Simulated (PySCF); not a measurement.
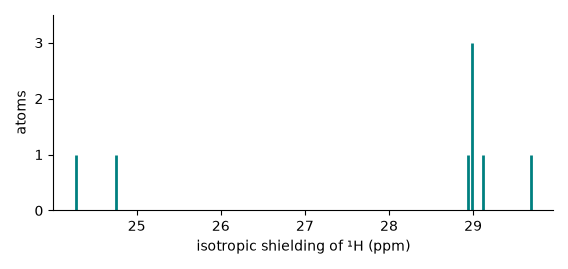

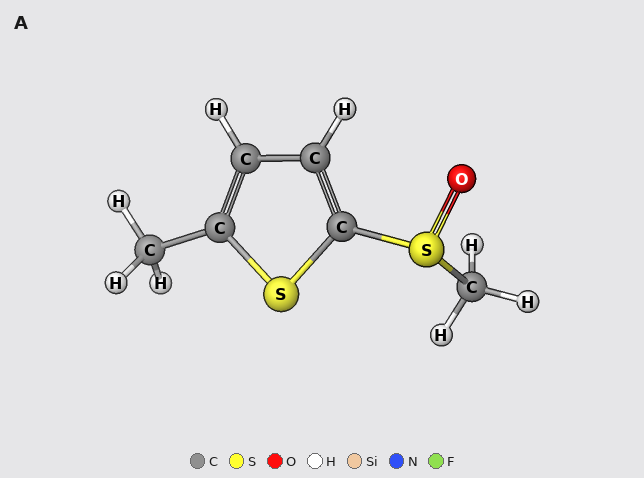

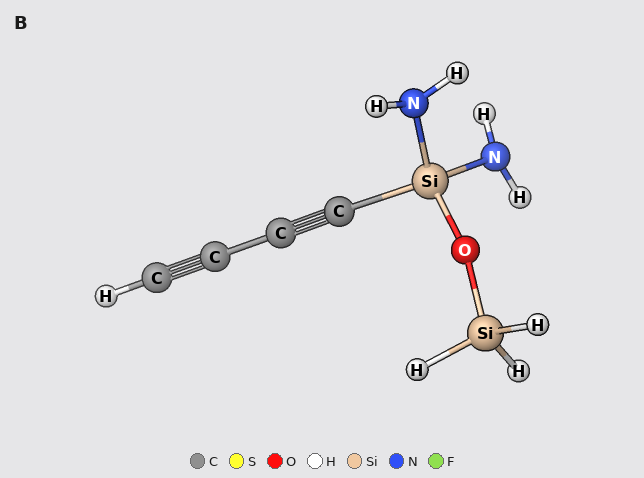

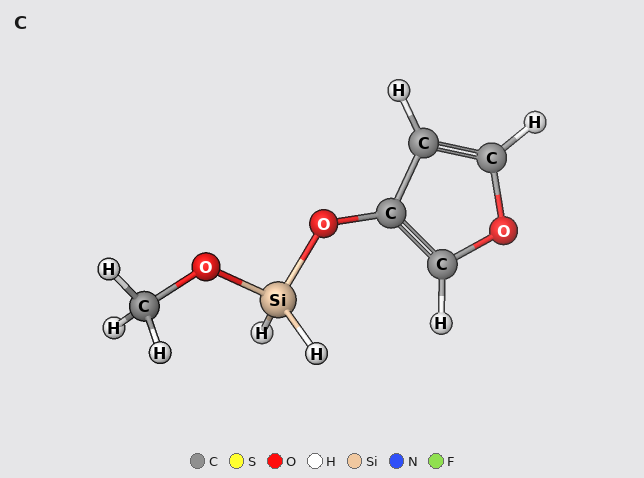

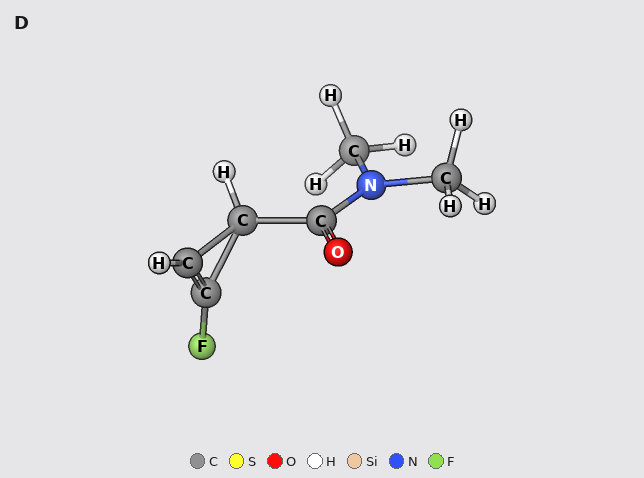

The sticks are computed shieldings of one of the molecules, for one fixed geometry (GFN2-xTB) with near-equal lines merged to their mean. Low shielding means a high chemical shift. Method: GIAO PBE0/pcSseg-1 NMR shielding, non-relativistic, gas phase (PySCF 2.14.0).

> Match the spectrum to a structure.

A, `Cc1ccc([S@@](C)=O)s1`. Its 8 H atoms give lines at 24.28, 24.75, 28.94, 28.99 (3 atoms), 29.12, 29.68 ppm.

The geometry is semi-empirical. Around Si such bond lengths and angles can be off by a tenth of an ångström or more and by several degrees, and values that hang on the shape move with them.

Time and hardware: 4 timed runs behind this (PBE0/pcSseg-1 NMR shielding; inputs of 17 atoms) took 36 to 38 s of wall time each, on one thread (processor not recorded).
